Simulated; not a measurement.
# Simulated STM of Al(110)-(3x1)-Tl surface alloy, part 2 of 3

What would an STM show on Al(110)-(3x1)-Tl surface alloy at several biases?

Plane-wave DFT, LDA, built-in PAW (the session's first sound run).

So far, work function, upper face (eV): step 2 (relaxation) 4.13.

## 3. Images and spectra

This step: plane-wave DFT, LDA, built-in PAW; Tersoff-Hamann images.

In the Tersoff-Hamann model the current follows the density of the states between the Fermi level and the bias, at the tip's place. That density is a faint tail, so the mesh is dense, empty bands are added and converged tightly, and narrow windows give the spectrum.

File input.yaml:

```yaml
crystal:
  lattice:
    - [4.05, 0.0, 0.0]
    - [0.0, 8.5913473914, 0.0]
    - [0.0, 0.0, 23.4115649276]
  atoms:
    - { symbol: Al, position: [0.0, 1.7e-09, 0.3630684248] }
    - { symbol: Al, position: [0.0, 0.3333333317, 0.3630684248] }
    - { symbol: Al, position: [0.0, 0.6666666667, 0.3630684248] }
    - { symbol: Al, position: [0.5, 0.1666666667, 0.42423013] }
    - { symbol: Al, position: [0.5, 0.5000000017, 0.42423013] }
    - { symbol: Al, position: [0.5, 0.8333333317, 0.42423013] }
    - { symbol: Al, position: [0.0, -0.001611264, 0.4804628444] }
    - { symbol: Al, position: [0.0, 0.3349445973, 0.4804628444] }
    - { symbol: Al, position: [0.0, 0.6666666667, 0.4838179304] }
    - { symbol: Al, position: [0.5, 0.1666666667, 0.5398980194] }
    - { symbol: Al, position: [0.5, 0.4981028165, 0.5419143719] }
    - { symbol: Al, position: [0.5, 0.8352305168, 0.5419143719] }
    - { symbol: Al, position: [0.0, 0.0088111689, 0.5956277411] }
    - { symbol: Al, position: [0.0, 0.3245221644, 0.5956277411] }
    - { symbol: Tl, position: [0.0, 0.6666666667, 0.622227739] }
kpoints:
  mp_grid: { grid: [16, 8, 1] }
hamiltonian:
  xc: lda
scf:
  occupations: { method: fermi_dirac, width: 0.05 }
  convergence: { dr2_threshold: 1.0e-09 }
  n_extra_bands: 30
efield:
  axis: 3
  dipole_correction: true
  ramp_position: 0.97
  ramp_width: 0.06
output:
  band_densities:
    - { e_range: [-0.05, 0] }
    - { e_range: [-0.4, 0] }
    - { e_range: [-1.2, 0] }
    - { e_range: [0, 0.05] }
    - { e_range: [0, 0.4] }
    - { e_range: [0, 1.2] }
    - { e_range: [-2.0, -1.8] }
    - { e_range: [-1.8, -1.6] }
    - { e_range: [-1.6, -1.4] }
    - { e_range: [-1.4, -1.2] }
    - { e_range: [-1.2, -1.0] }
    - { e_range: [-1.0, -0.8] }
    - { e_range: [-0.8, -0.6] }
    - { e_range: [-0.6, -0.4] }
    - { e_range: [-0.4, -0.2] }
    - { e_range: [-0.2, 0.0] }
    - { e_range: [0.0, 0.2] }
    - { e_range: [0.2, 0.4] }
    - { e_range: [0.4, 0.6] }
    - { e_range: [0.6, 0.8] }
    - { e_range: [0.8, 1.0] }
    - { e_range: [1.0, 1.2] }
    - { e_range: [1.2, 1.4] }
    - { e_range: [1.4, 1.6] }
    - { e_range: [1.6, 1.8] }
    - { e_range: [1.8, 2.0] }
  band_residual_tolerance: 0.0001
  dos: { projected: true, e_range: [-5, 4] }
  write_potential: true
  write_density: true
  volumetric_format: npy
```

Run with:

```bash
$ dft run input.yaml --threads 2 --pin off --max-ram 3072MiB --backend cpu --events-out ev --progress --plain --runs-dir out
```

Numbers of over 12 decimals in the logs are rounded to 6 here.

What it wrote:

```text
[...]
Crystal: 15 atoms, lattice volume = 814.604 Å³
Basis set: ecut = 420 eV, 15939 PW (Γ)
Bands: 58, of which v1, the nominal top of the filled ones, is band 28 counted from 1 (27 counted from 0)
Symmetry: 4 space group operations
[...]
k-points: 45 of 128
[...]
SCF iter   1: F=—  HF=-18322.167576 eV  |F-HF|=—  |Δ(HF+E_count)|=         —  Δρ=2.30e-3  dr2=1.63e-1  ethr=1.77e-3  p=0.004 e·Å  D=8.19e-4 V/Å  ΔV_dip=-0.02 eV  dr2_dipole=3.49e-2  V_vac-E_F(+/−)=4.13/4.15 eV  ⟨swp⟩=7.8  Hψ=13617  notcnv=0  defer=596
[...]
SCF iter   8: F=-18322.150673 eV  HF=-18322.150673 eV  |F-HF|=2.53e-9  |Δ(HF+E_count)|=   2.57e-8  Δρ=2.59e-7  dr2=6.19e-10  ethr=1.82e-12  p=0.013 e·Å  D=2.78e-3 V/Å  ΔV_dip=-0.07 eV  dr2_dipole=4.00e-12  V_vac-E_F(+/−)=4.08/4.14 eV  ⟨swp⟩=29.4  Hψ=22896  notcnv=0
SCF 1 converged in 8 iterations: F = -18322.150673 eV  dr2 = 6.19e-10
[...]
SCF converged after 8 iterations
Free energy (F): -18322.150673 eV
[...]
Internal energy: -18322.109081 eV  (E = F + TS)
E sigma→0 (E₀):  -18322.129877 eV
Entropy (-TS):   -0.041592 eV (-2.773 meV/atom)
Fermi energy:    -0.195528 eV
Dipole field:    D = 0.002779 V/Å  (p = 0.012509 e·Å, saw-weighted, corrected)
Work function:   Φ+ = 4.0767 eV   Φ− = 4.1418 eV
[...]
--- Band table (eV; the first three rows and the last of 45) ---
  k-point 0: bands = [... 24 lower, -0.8420, -0.7892, -0.6678, 0.4097, 0.5476, 0.6114, 0.8518, 0.8979, ... 26 higher]
  k-point 1: bands = [... 24 lower, -0.8570, -0.3491, -0.1289, 0.1359, 0.2457, 0.5662, 0.6585, 0.6999, ... 26 higher]
  k-point 2: bands = [... 24 lower, -0.5637, -0.4667, -0.1626, 0.1199, 0.2636, 0.2901, 0.7224, 0.8742, ... 26 higher]
  k-point 44: bands = [... 24 lower, -1.7882, -1.7505, -1.4127, -0.8165, -0.0916, 0.2027, 0.4604, 0.6982, ... 26 higher]
--- Band densities, each state counted as filled ---
  window                                       electrons  max residual (eV)  cut levels
  e_range: [-0.05, 0]                           0.078125             4.8e-6           0
  e_range: [-0.4, 0]                            2.281250             4.8e-6           0
  e_range: [-1.2, 0]                            7.578125             5.0e-6           0
  e_range: [0, 0.05]                            0.375000             1.3e-5           0
  e_range: [0, 0.4]                             2.703125             4.3e-5           0
  e_range: [0, 1.2]                             9.234375             4.3e-5           0
  e_range: [-2, -1.8]                           1.125000             2.3e-6           0
  e_range: [-1.8, -1.6]                         1.468750             2.6e-6           0
  e_range: [-1.6, -1.4]                         0.812500             2.8e-6           0
  e_range: [-1.4, -1.2]                         1.156250             2.8e-6           0
  e_range: [-1.2, -1]                           1.390625             3.0e-6           0
  e_range: [-1, -0.8]                           1.328125             3.0e-6           0
  e_range: [-0.8, -0.6]                         1.250000             3.3e-6           0
  e_range: [-0.6, -0.4]                         1.328125             5.0e-6           0
  e_range: [-0.4, -0.2]                         1.359375             3.9e-6           0
  e_range: [-0.2, 0]                            0.921875             4.8e-6           0
  e_range: [0, 0.2]                             1.312500             4.3e-5           0
  e_range: [0.2, 0.4]                           1.390625             4.0e-5           0
  e_range: [0.4, 0.6]                           2.062500             4.2e-5           0
  e_range: [0.6, 0.8]                           1.265625             3.4e-5           0
  e_range: [0.8, 1]                             1.906250             3.4e-5           0
  e_range: [1, 1.2]                             1.296875             3.1e-5           0
  e_range: [1.2, 1.4]                           1.531250             2.8e-5           0
  e_range: [1.4, 1.6]                           1.500000             3.4e-5           0
  e_range: [1.6, 1.8]                           1.906250             3.3e-5           0
  e_range: [1.8, 2]                             1.453125             3.3e-5           0
```

The job ended after 4.9 min (2 threads of Arm Neoverse N1, shared host; peak memory 2.5 GiB).

The column dr2 measures how far the density is from self-consistency, as an energy; F and HF (Harris–Foulkes) agree once it is small.

This step gave:

- energy at zero smearing: -18322.1299 eV
- work function, upper face: 4.077 eV
- work function, lower face: 4.142 eV
- dipole along the normal: 0.01251 e·Å
- decay constant at -0.05 V: 1.156 Å⁻¹
- decay constant at -0.4 V: 1.137 Å⁻¹
- decay constant at -1.2 V: 1.143 Å⁻¹
- decay constant at +0.05 V: 1.171 Å⁻¹
- decay constant at +0.4 V: 1.078 Å⁻¹
- decay constant at +1.2 V: 1.053 Å⁻¹
- step between the vacuum levels: -0.06505 eV

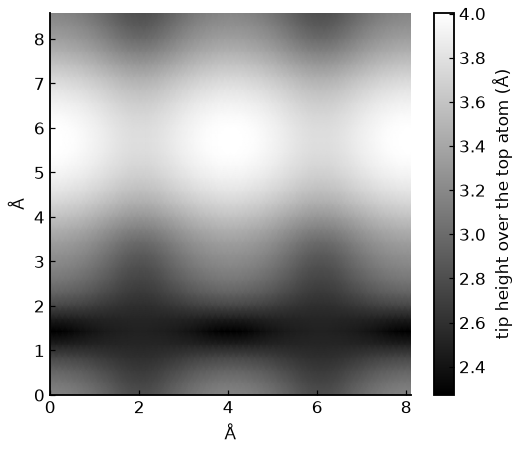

Tip height over the top atom over a1 and a2. Constant current at the density 1.723e-06 e/Å^3, sample bias +0.05 V. The cell is repeated, with its origin at the lower left corner.

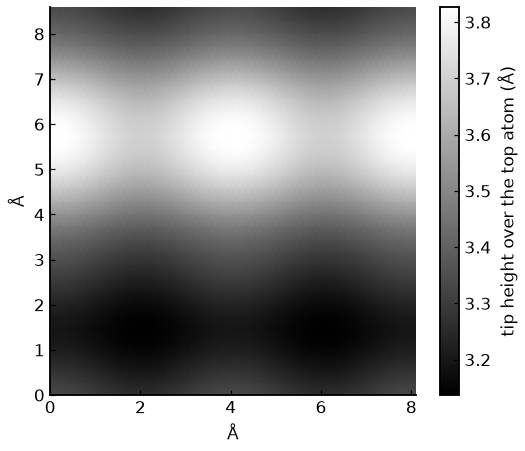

Tip height over the top atom over a1 and a2. Constant current at the density 3.676e-05 e/Å^3, sample bias +0.4 V. The cell is repeated, with its origin at the lower left corner.

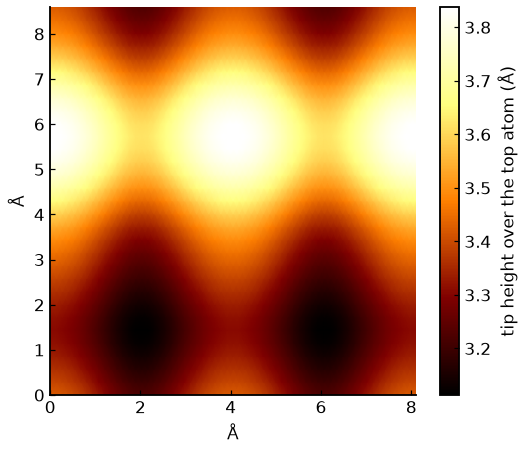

Tip height over the top atom over a1 and a2. Constant current at the density 1.595e-04 e/Å^3, sample bias +1.2 V. The cell is repeated, with its origin at the lower left corner.

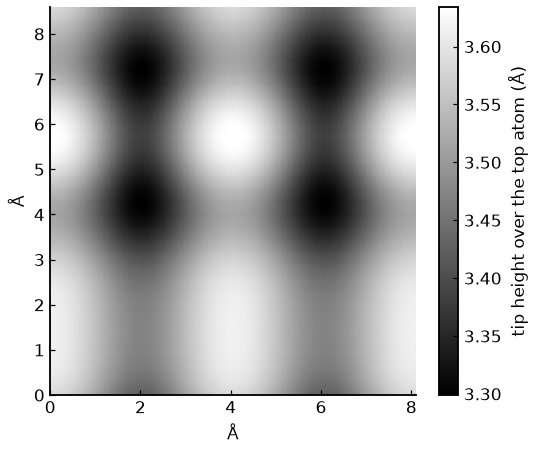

Tip height over the top atom over a1 and a2. Constant current at the density 1.282e-05 e/Å^3, sample bias -0.4 V. The cell is repeated, with its origin at the lower left corner.

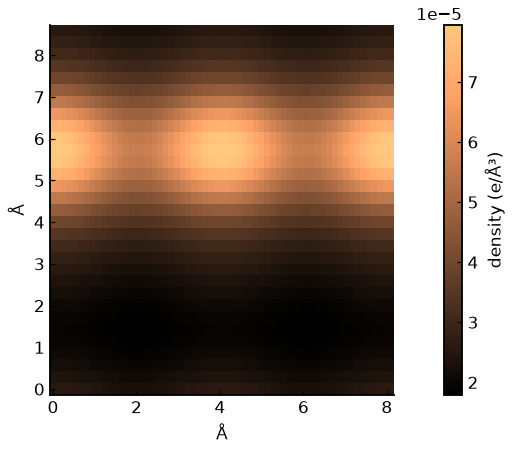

Density over a1 and a2. Constant height 3.5 Å over the top atom, sample bias +0.4 V. The cell is repeated, with its origin at the lower left corner.

Table of local density of states 4 A over the top atom by energy, zero at the Fermi level; values in e/(Å³ eV):

| energy (eV) | mean over the cell | over Tl (atom 15) | over Al (atom 13) |
| --- | --- | --- | --- |
| -1.90 | 2.8e-6 | 7.0e-6 | 2.0e-6 |
| -1.70 | 3.6e-6 | 8.1e-6 | 3.7e-6 |
| -1.50 | 2.1e-6 | 6.8e-6 | 1.5e-6 |
| -1.30 | 4.8e-6 | 1.3e-5 | 3.8e-6 |
| -1.10 | 1.0e-5 | 2.9e-5 | 5.0e-6 |
| -0.90 | 1.2e-5 | 3.4e-5 | 6.8e-6 |
| -0.70 | 1.8e-5 | 2.7e-5 | 1.9e-5 |
| -0.50 | 2.3e-5 | 5.0e-5 | 1.6e-5 |
| -0.30 | 1.7e-5 | 2.0e-5 | 2.1e-5 |
| -0.10 | 3.4e-6 | 5.7e-6 | 3.4e-6 |
| -0.03 | 3.4e-7 | 9.9e-7 | 3.2e-8 |
| 0.03 | 1.1e-5 | 3.6e-5 | 4.4e-6 |
| 0.10 | 1.8e-5 | 4.0e-5 | 1.2e-5 |
| 0.30 | 4.5e-5 | 8.4e-5 | 3.3e-5 |
| 0.50 | 8.2e-5 | 1.6e-4 | 6.3e-5 |
| 0.70 | 3.7e-5 | 8.1e-5 | 3.0e-5 |
| 0.90 | 5.8e-5 | 1.1e-4 | 5.8e-5 |
| 1.10 | 3.9e-5 | 8.3e-5 | 3.8e-5 |
| 1.30 | 4.0e-5 | 6.6e-5 | 4.3e-5 |
| 1.50 | 6.1e-5 | 1.2e-4 | 4.1e-5 |
| 1.70 | 1.1e-4 | 2.4e-4 | 6.9e-5 |
| 1.90 | 1.0e-4 | 2.4e-4 | 6.2e-5 |

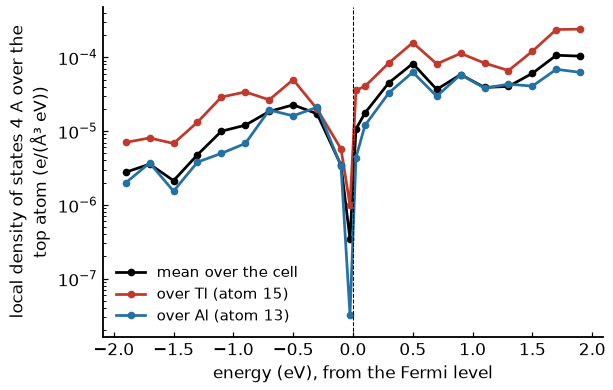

Local density of states 4 A over the top atom against energy.

States from -0.05 to 0 eV. Table of planar mean of the window's density by height over the top atom:

| height over the top atom (Å) | planar mean of the window's density (e/Å³) |
| --- | --- |
| 1.50 | 7.0e-6 |
| 1.75 | 3.7e-6 |
| 2.00 | 2.0e-6 |
| 2.25 | 1.1e-6 |
| 2.50 | 5.8e-7 |
| 2.75 | 3.2e-7 |
| 3.00 | 1.8e-7 |
| 3.25 | 9.8e-8 |
| 3.50 | 5.5e-8 |
| 3.75 | 3.1e-8 |
| 4.00 | 1.7e-8 |
| 4.25 | 9.7e-9 |
| 4.50 | 5.4e-9 |
| 4.75 | 3.1e-9 |
| 5.00 | 1.7e-9 |
| 5.25 | 9.7e-10 |
| 5.50 | 5.4e-10 |
| 5.75 | 3.1e-10 |
| 6.00 | 1.7e-10 |
| 6.25 | 9.7e-11 |
| 6.50 | 5.4e-11 |
| 6.75 | 3.0e-11 |
| 7.00 | 1.7e-11 |

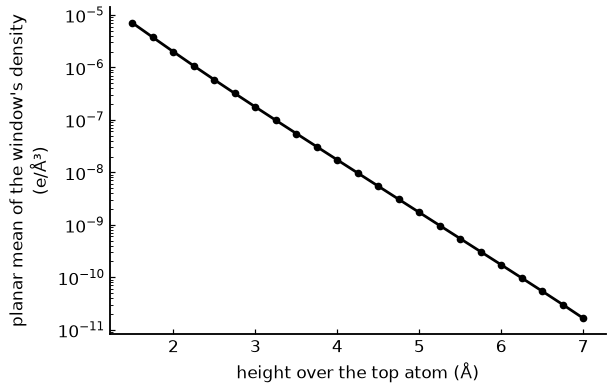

Planar mean of the window's density, plotted against height over the top atom.

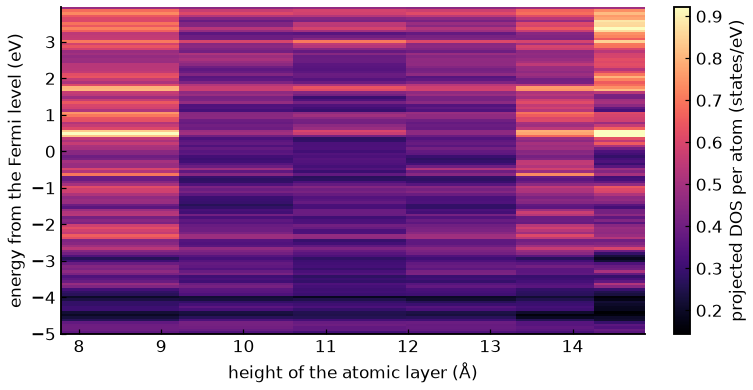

Projected DOS per atom over height of the atomic layer and energy from the Fermi level. Layers: Al3 Al3 Al3 Al3 Al2 Tl from below.

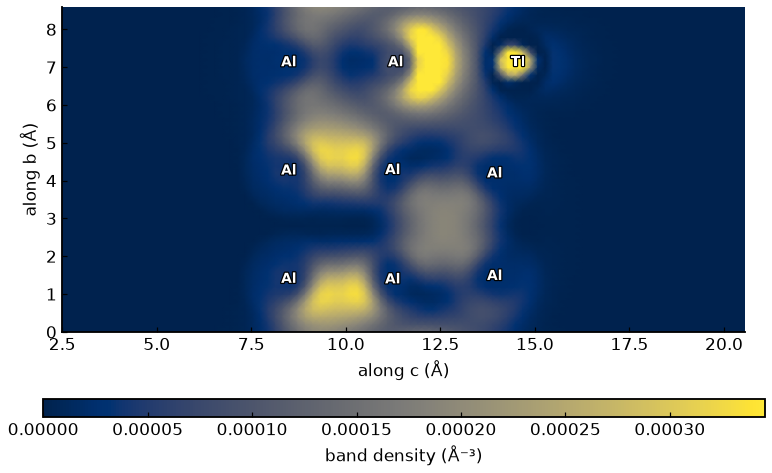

Band density in the cb plane at fractional x = 0.000, with atoms of Al and Tl within 0.2 Å of it. The map starts off the cell's origin, so that atoms lie inside it. The far vacuum is left out of the map.

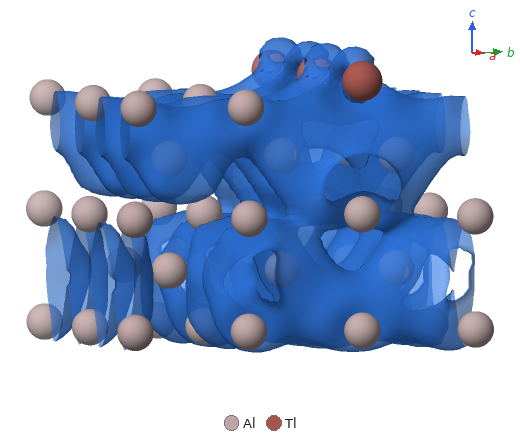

Surface of band density = 3.0e-4 Å⁻³, which holds about 70 % of the integral of its size. 2×1×1 cells are drawn.

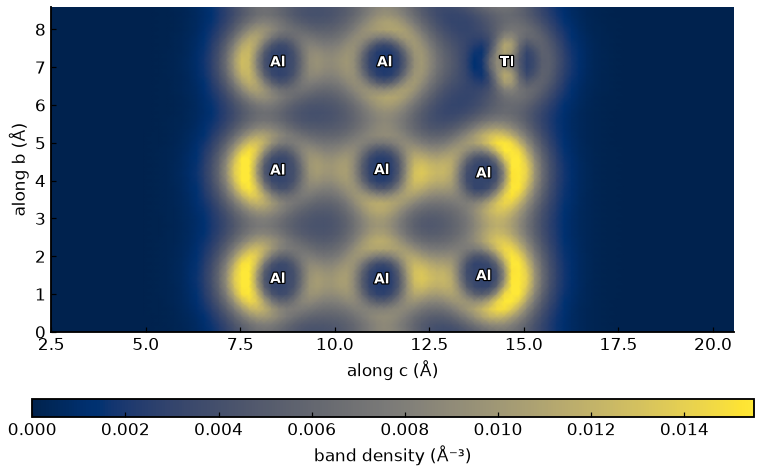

Band density in the cb plane at fractional x = 0.000, with atoms of Al and Tl within 0.2 Å of it. The map starts off the cell's origin, so that atoms lie inside it. The far vacuum is left out of the map.

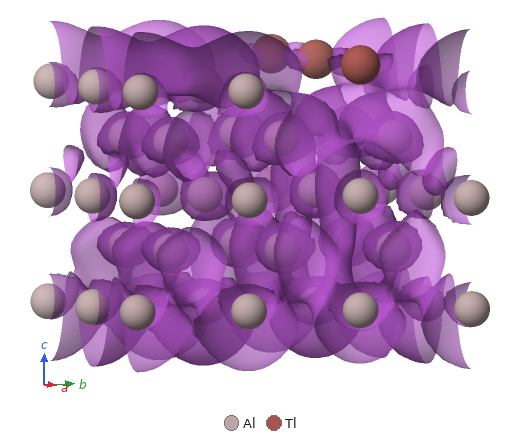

Surface of band density = 0.0074 Å⁻³, which holds about 70 % of the integral of its size. 2×1×1 cells are drawn.

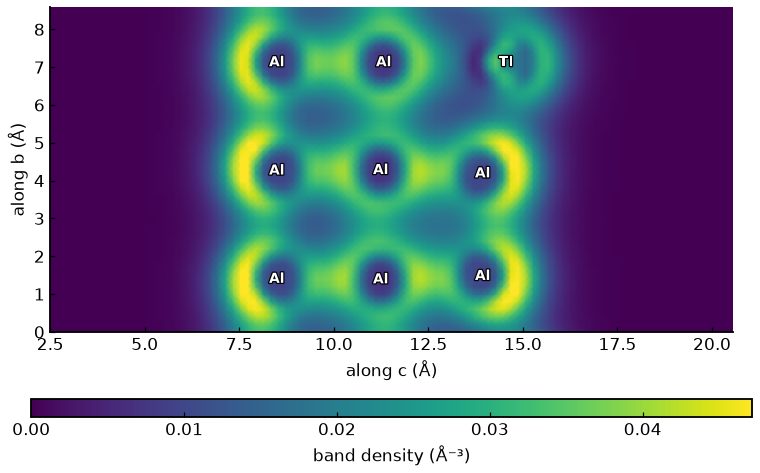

Band density in the cb plane at fractional x = 0.000, with atoms of Al and Tl within 0.2 Å of it. The map starts off the cell's origin, so that atoms lie inside it. The far vacuum is left out of the map.

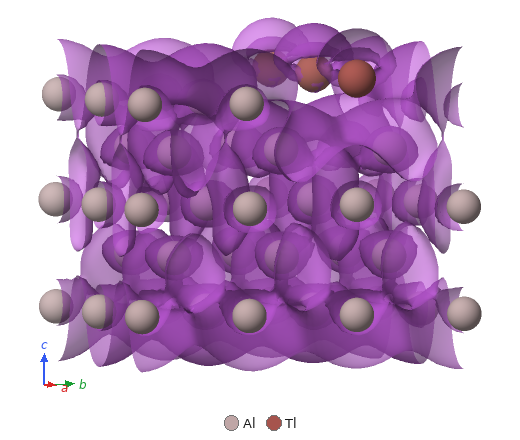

Surface of band density = 0.025 Å⁻³, which holds about 70 % of the integral of its size. 2×1×1 cells are drawn.

By hand: a state at energy E under a flat barrier decays with κ = 0.512 √(barrier in eV) Å⁻¹. For the window at +0.05 V the mean barrier is 4.08 − (+0.03) = 4.05 eV, so κ = 1.03 Å⁻¹ for states at the zone centre; the fit gives 1.17 Å⁻¹. It is larger, as for states with momentum along the surface, which decay faster.

Over the biases and setpoints the corrugation runs from 0.34 to 2.3 Å.

(Part 2 of 3 ends here.)

[Logs are printed without paths, hosts, clocks, repeated set-up lines and the standing remarks that a program may print on its own settings, such as how far it seeks lower states.]

[Hosts, paths, dates, database ids (printed as entryN), source tags and the programs' standing remarks are cut or masked in the printed files.]
